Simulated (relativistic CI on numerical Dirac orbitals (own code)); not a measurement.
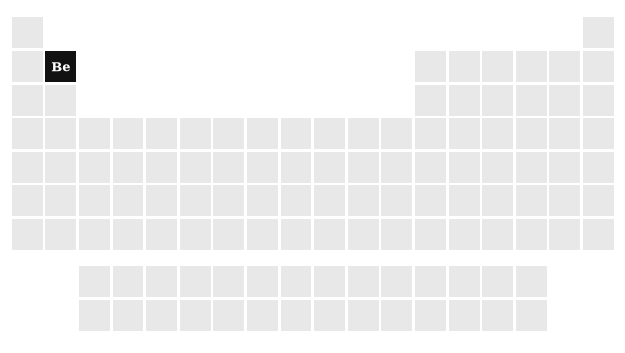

*The place of beryllium in the periodic table.*

**Be⁺: relativistic CI calculation**

System: Be⁺.
Method: Dirac-Coulomb-Breit CI, KLI orbitals optimised for each configuration, model QED (radiative potential, 1s self-energy scaled to tabulated hydrogen-like ionisation energies), numerical settings as typed (relativistic CI on numerical Dirac orbitals, in-house).

### Input
```
atom Be  Z=4  charge=1  electrons=3
nucleus A=9  rms_radius_fm=2.5190
hamiltonian dirac-coulomb  breit=on  qed=on  c_scale=1
orbitals kli  potential=per-configuration
slater_scale 1
correlation none
mixing on
grid step=0.0125 r_max=51.4
scf mixing=0.4 start=green max_iterations=6 tolerance=2e-08 node_fill=0.05
configurations
  [He] 2s
  [He] 2p
  [He] 3s
  [He] 3p
  [He] 3d
end
```

Hardware: 1 CPU thread, shared host.

Launched within a batch (the task file carries these settings):
```bash
python <driver script> task.json out
```

The program writes its results to a structured record and prints no log; tables and figures of this report are taken from that record.

### Outcome

- outcome: not converged

### What went wrong

One thing in this input was made wrong on purpose: iterations. The run did not meet its convergence test, so its last values are not results. Limits: SCF of 1s2 2s did not converge.
